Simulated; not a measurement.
# STM images of two layers of Ga₂Se₂

Constant-current images of two layers of Ga₂Se₂, simulated with r²SCAN-D4, 18 × 18 k-points in the plane, at a sample bias of −2 V and +2 V. Heights count from the topmost atom.

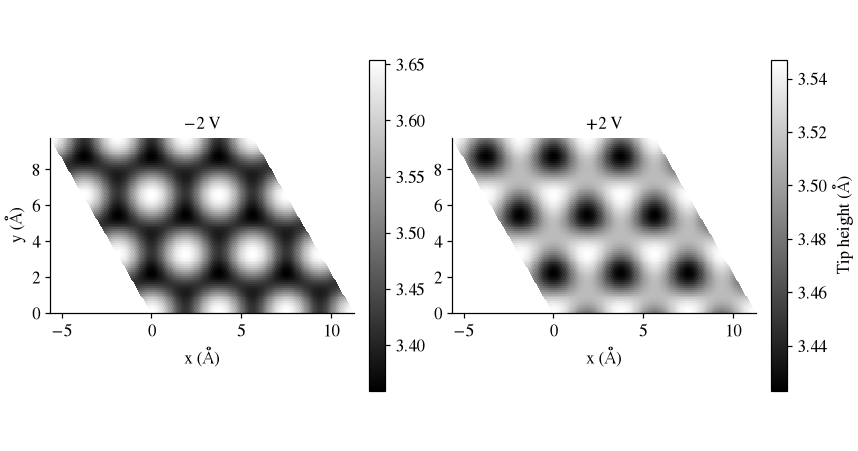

At −2 V, where electrons tunnel out of filled states of the sample, the tip stands highest over a Se atom of the outermost layer, and its height varies by 0.29 Å. At +2 V, where electrons tunnel into empty states of the sample, the tip stands highest over a Se atom of the outermost layer, and its height varies by 0.12 Å. Both polarities show the maximum at the same kind of site. The images rest on the density of states at the tip's centre (Tersoff–Hamann), without a real tip's shape or forces. The sheet is a model: the run doesn't tell whether it can be made.

Run time: 1.8 min on 4 threads of Arm Neoverse V1, shared host (SCF and DOS, r2SCAN-D4, GaSe, 8 atoms, k-mesh 18×18×1, cutoff 500 eV).
